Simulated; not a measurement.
TlV2

Input

```
crystal:
  lattice:
    - [6.0112188852, 0.0, 0.0]
    - [0.0, 6.0112188852, 0.0]
    - [0.0, 0.0, 6.0112188852]
  atoms:
    - { symbol: V, position: [0.25, 0.25, 0.25], spin: 2.93 }
    - { symbol: V, position: [0.25, 0.75, 0.75], spin: 2.93 }
    - { symbol: V, position: [0.75, 0.75, 0.25], spin: 2.93 }
    - { symbol: V, position: [0.75, 0.25, 0.75], spin: 2.93 }
    - { symbol: Tl, position: [0.0, 0.0, 0.0] }
    - { symbol: Tl, position: [0.5, 0.5, 0.5] }
basis:
  ecutwfc: 420
kpoints:
  mp_grid: { grid: [6, 6, 6] }
hamiltonian:
  xc: pbe
scf:
  occupations: { method: gaussian, width: 0.1 }
output:
  forces: true
  stress: true
  eigenvalues: true
  populations: true
  write_density: true
  write_potential: true
  elf: true
  volumetric_format: npy
magnetization:
  spin_polarized: true
relax:
  adjacent_minimum: "off"
  f_tol: 0.01
  max_steps: 80
  cell: { stress_tol: 0.05 }
```

Command:

```sh
dft run input.yaml --threads 1 --pin off --max-ram 2560MiB --backend cpu --events-out ev --progress --plain --runs-dir out
```

Below, planes, directions and counts refer to the conventional cell (a = 6.03 Å, b = 6.03 Å, c = 6.03 Å, α = 90.00°, β = 90.00°, γ = 90.00°).

The fields are those of the relaxed geometry.

Space group Pn-3m; started from the cuprite_224 prototype, which need not be the ambient phase; the SCF solution may not be the lowest one; the program warned that another magnetic order may lie lower; spin-polarised.

Computed with DFT PBE, scalar-relativistic, plane waves, PAW.

Core electrons are frozen (PAW), and the valence fields are smoothed inside the atomic spheres.

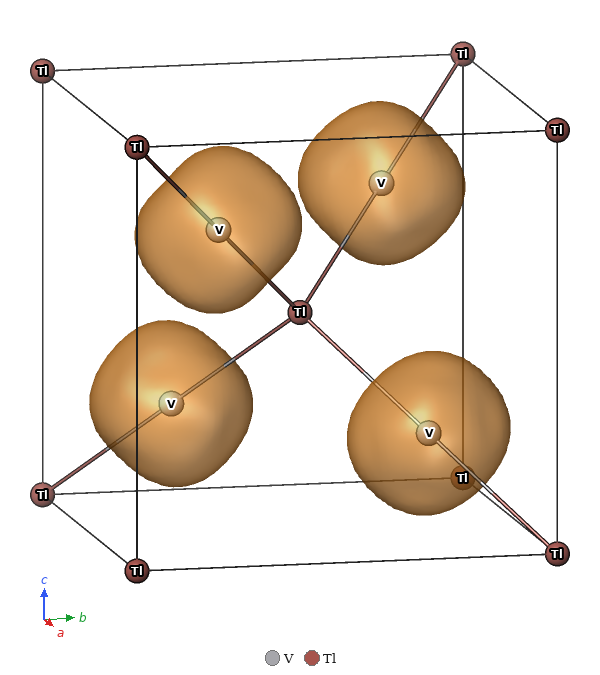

Figure 1. Isosurface of the spin density at +0.1 e/Å³ (orange), seen slightly off an axis. Sticks mark near contacts.

Question: Where is the spin, and how is it ordered?

Answer: The largest spin moments sit on V: +2.7 μB (×4) in one cell of 6 atoms: parallel main moments (a ferromagnetic arrangement) in this solution. The cell of the calculation (6 atoms) carries 13.5 μB of net spin moment.

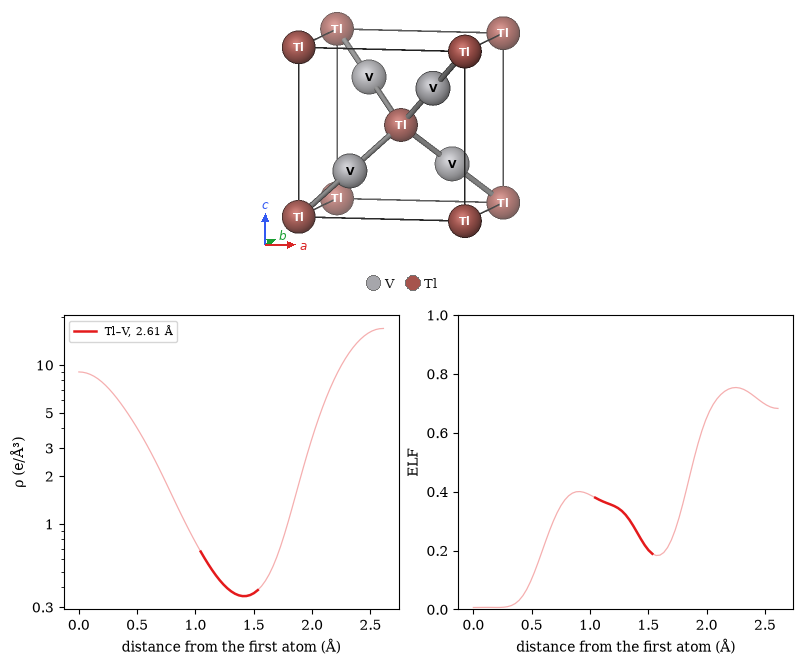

Figure 2. Valence electron density and electron localisation function along straight lines between neighbouring atoms. Thin, pale parts lie inside the atomic spheres. The structure is drawn too.

Question: What can be read from the curves?

Answer: Tl–V (2.61 Å): the density is about 0.38 e/Å³ at the midpoint; the ELF is about 0.30 at the midpoint.

The PBE cell relaxation behind this (6 atoms in its input) needed 2 min (wall time) on one thread of Arm Neoverse V2, with a peak memory of 0.71 GiB. The host was shared, and the program was a development build.
